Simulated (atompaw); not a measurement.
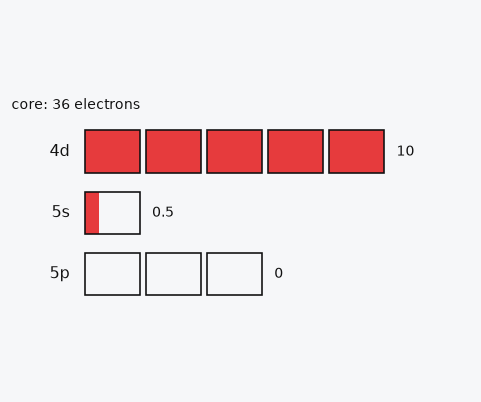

Fig. 1: The valence shells of the reference configuration: a box for each of the 2l + 1 orbitals, shaded by the share of the shell that is filled, with the electron count at the right.

# Run report: Ag, pseudopotential generation

System: silver (Ag, Z = 47), core [Kr], reference valence 4d10 5s0.5 5p0 (an ion of charge +0.5), valence charge 11.
Method: PAW (atompaw) potential, LDA (PW92), scalar-relativistic, made with atompaw 4.2.0.5.

**Input file**
```
Ag 47
LDA-PW scalarrelativistic loggrid 1500 logderivrange -3 5 201
5 5 4 0 0 0
5 0 0.5
5 1 0
0 0 0
c
c
c
c
v
c
c
c
v
c
v
2
2.90 2.65 2.00 2.15
y
0.8
n
y
2.7
n
y
0.65
n
custom polynom vanderbiltortho sinc
3 -0.5 troulliermartins
2.90
2.75
2.90
2.90
2.10
2.90
```

The lines that ask for output files, and the closing END, are left off the end of the input.

Hardware: 1 CPU thread, shared host.

Launched with:
```bash
atompaw < Ag.input > Ag.log
```

**The program's output**
```
 Completed calculations for Ag (AE)

 Exchange-correlation type: LDA, Perdew-Wang correlation

 Radial integration grid is logarithmic
 r0 =   1.8425370E-04 h =   8.6599239E-03   n =      1500 rmax =   8.0000000E+01

 Scalar relativistic calculation

 AEatom converged in  24 iterations
   nz     =  47.00
   delta  =       8.484516968287E-17

 All Electron Orbital energies:
  n  l      occupancy      energy
  1  0      2.0000000E+00 -1.8597315E+03
  2  0      2.0000000E+00 -2.7413043E+02
  3  0      2.0000000E+00 -5.0455987E+01
  4  0      2.0000000E+00 -7.2800092E+00
  5  0      5.0000000E-01 -5.9253377E-01
  2  1      6.0000000E+00 -2.4607951E+02
  3  1      6.0000000E+00 -4.1242340E+01
  4  1      6.0000000E+00 -4.6050105E+00
  5  1      0.0000000E+00 -2.5660004E-01
  3  2      1.0000000E+01 -2.6665857E+01
  4  2      1.0000000E+01 -8.5462986E-01

 Total energy
   Total                    :   -10622.03496734109831

 ---
 Completed calculations for Ag (SC)

 Exchange-correlation type: LDA, Perdew-Wang correlation

 Radial integration grid is logarithmic
 r0 =   1.8425370E-04 h =   8.6599239E-03   n =      1500 rmax =   8.0000000E+01

 Scalar relativistic calculation

 SCatom converged in   3 iterations
   nz     =  47.00
   delta  =       1.416516219118E-17

 Valence Electron Orbital energies:
  n  l      occupancy      energy
   5  0      5.0000000E-01 -5.9253377E-01
   5  1      0.0000000E+00 -2.5660004E-01
   4  2      1.0000000E+01 -8.5462986E-01

 Total energy
   Total                    :   -10622.03496735778026
   Valence                  :     -345.01989647336569

 PAW parameters:
       lmax =            2
         rc =    2.9014615491587605
        irc =         1117
   rc_shape =    2.6607541808127841
    rc_vloc =    2.0167149645268041
    rc_core =    2.1613984412802214
   Vloc: Norm-conserving Troullier-Martins with l= 3;e=  -5.0000E-01
   Projector type: polynomial pseudization + Vanderbilt ortho.
   Sinc^2 compensation charge shape zeroed at   2.6608E+00

 Number of basis functions     6
 No.   n  nodes  l      Energy         Cp coeff         Occ
  1    5    4    0   -0.5925338E+00  0.6721640E+02  0.5000000E+00
  2  999    5    0    0.8000000E+00  0.1366118E+00  0.0000000E+00
  3    5    3    1   -0.2566000E+00  0.7815659E+02  0.0000000E+00
  4  999    4    1    0.2700000E+01  0.8030919E+00  0.0000000E+00
  5    4    1    2   -0.8546299E+00  0.8154973E+02  0.1000000E+02
  6  999    2    2    0.6500000E+00 -0.6323874E+02  0.0000000E+00

 Eigenvalues of overlap operator (in the basis of projectors):
    1        1.37494624E-03
    2        2.64250928E-02
    3        1.12876451E+00
    4        5.19051700E+01
    5        1.23386442E+02
    6        5.90068305E+09

 Orbital leakage outside PAW augmentation regions
   orb  is_core?  %out_of_sphere
   1 0    T           0.00
   2 0    T           0.00
   3 0    T           0.00
   4 0    T           0.00
   5 0    F          44.90
   2 1    T           0.00
   3 1    T           0.00
   4 1    T           0.04
   5 1    F          74.86
   3 2    T           0.00
   4 2    F           3.53

 Summary of PAW energies
   Total valence energy     :   -344.99715420253119
   Smooth energy            :      8.14463844108031
   One center               :   -353.14179264361150
   Smooth kinetic           :     22.76371733867128
   Vloc energy              :    -11.41229201596761
   Smooth exch-corr         :     -5.90303066748091
   One-center xc            :   -282.17276754804720
```

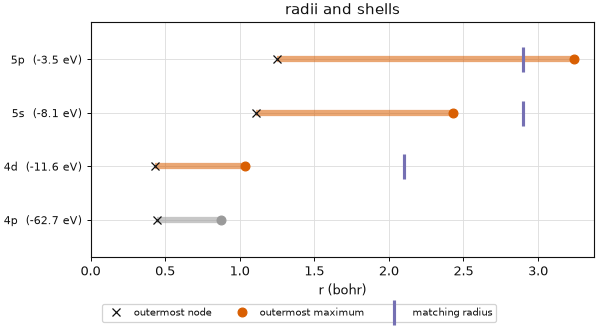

Fig. 2: Outer shells of the all-electron reference atom: each bar runs from the outermost node (or the nucleus) to the outermost maximum of u(r); the tick is the radius chosen for the pseudo-wave. Shells without a tick have no pseudo-wave of their own. Levels, nodes and maxima are from ld1.x, scalar-relativistic.

- Radii against the shells: 4d: 2.10 bohr, outside the maximum; 5s: 2.90 bohr, outside the maximum; 5p: 2.90 bohr, between node and maximum.

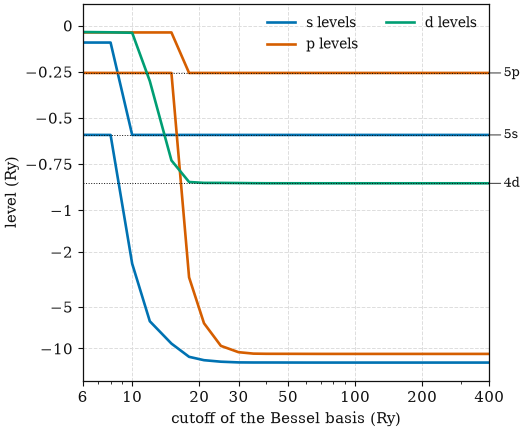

Fig. 3: The pseudo-atom Hamiltonian at the reference potential is diagonalised in spherical Bessel functions (20 bohr box) up to the cutoff. Curves: the lowest levels of each channel that holds a bound state. Dotted lines: the all-electron valence levels.

- Ghost states: below the valence levels: s at -172.0 eV, p at -148.9 eV. A ghost is a state of the pseudo-atom that lies below a valence level of its channel, or is bound in a channel without one, and matches no all-electron valence level; bound levels above the valence ones can be real empty states. In Ry: s -12.64, p -10.94.
- All-electron valence levels: 5s: -0.59 Ry; 5p: -0.26 Ry; 4d: -0.85 Ry.
- Onset of the ghost: the lowest s curve lies clearly below the lowest valence level of its channel from about 10 Ry on and ends at -12.64 Ry.

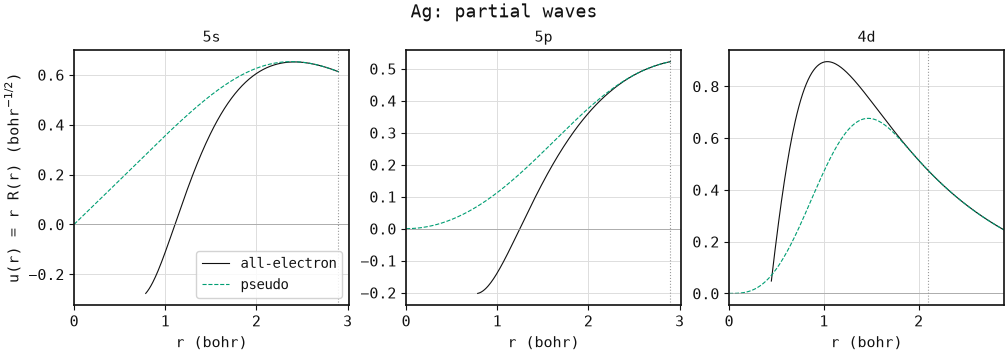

Fig. 4: All-electron valence functions (solid) with their pseudo partners (dashed). Dotted lines mark the matching radii. The innermost oscillations of some all-electron curves aren't drawn. Pseudo-waves: 5s has no node; 5p has no node; 4d has no node.

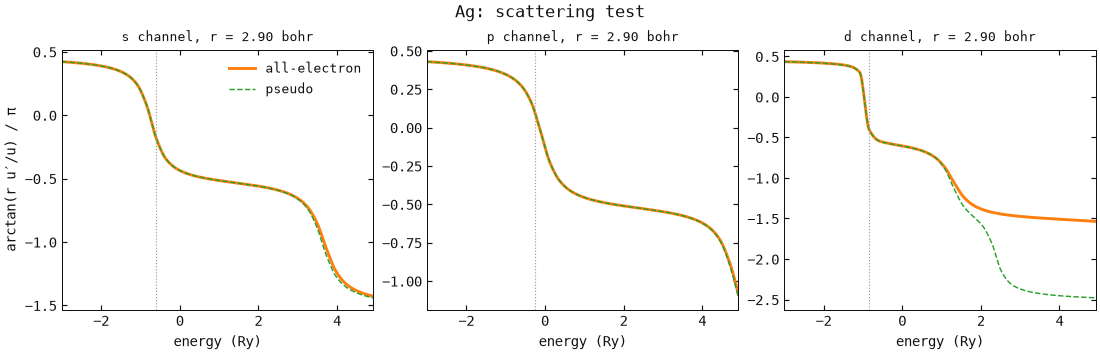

Fig. 5: Unwrapped phase arctan(r u′/u) in units of π against energy, all-electron (solid) and pseudo (dashed); the pseudo phase is matched to the all-electron one at the reference energy. Here u = r R(r). A near-vertical step is a level narrower than the spacing of the points behind the curves. The dotted line marks the reference energy of the channel.

- Ghost states: Going away from the reference energies, the phases part by more than π/2 in: d at about 2.4 Ry (above its reference energy, pseudo phase lower). Such a step is either a state that only one of the two atoms has or an ordinary level shifted in energy. The separate test gives: ghost states below the valence levels: s at -172.0 eV, p at -148.9 eV. The bound ghosts lie below the range of the plot.
- Range over which the phases agree within 0.05 rad: s: up to about 3.3 Ry; p: up to about 4.7 Ry; d: up to about 1.0 Ry.
- First channel to depart above its reference energy: the d channel: its phase error passes 0.05 rad 1.9 Ry above its reference energy, against 3.9 Ry for s.

**Summary**

- outcome: generated, with a ghost state
- cutoffs needed: 35 Ry and 45 Ry (the cutoffs, on a coarse ladder, from which the occupation-weighted sum of valence levels, in a spherical-Bessel basis at the reference potential, stays within 10 and 1 mRy of its value at 400 Ry); ghost states and empty shells don't enter this sum
- ghost test: ghost states below the valence levels: s at -172.0 eV, p at -148.9 eV (spherical-Bessel basis up to 400 Ry, 20 bohr box)
- lowest eigenvalue of the overlap operator S in a Bessel basis (separate test): 0.069 (p channel)
- overlap eigenvalues printed by atompaw (projector basis): 0.00137, 0.0264, 1.13, 51.9, 123, 5.9e+09
- share of each valence orbital outside the PAW sphere: 5s 45 %, 5p 75 %, 4d 4 %
- range over which the phases arctan(r u′/u) at the test radius agree within 0.05 rad (a looser test near the poles than one of phase shifts): s: up to about 3.3 Ry; p: up to about 4.7 Ry; d: up to about 1.0 Ry
- valence energy, all-electron and PAW: −345.0199 and −344.9972 Ry
- wall time: 1.4 s

**Remarks**

The potential has a bound ghost state, so it can't be used as it stands. The largest overlap eigenvalue is huge, which shows projectors of very large norm; these can arise where the partial waves of a channel are much alike inside the sphere. The scattering phases part by more than π/2 and stay apart in d from about 2.4 Ry: a level there is either far displaced or one that only the pseudo-atom has. The PAW valence energy misses the all-electron one by 23 mRy, where the two should agree.
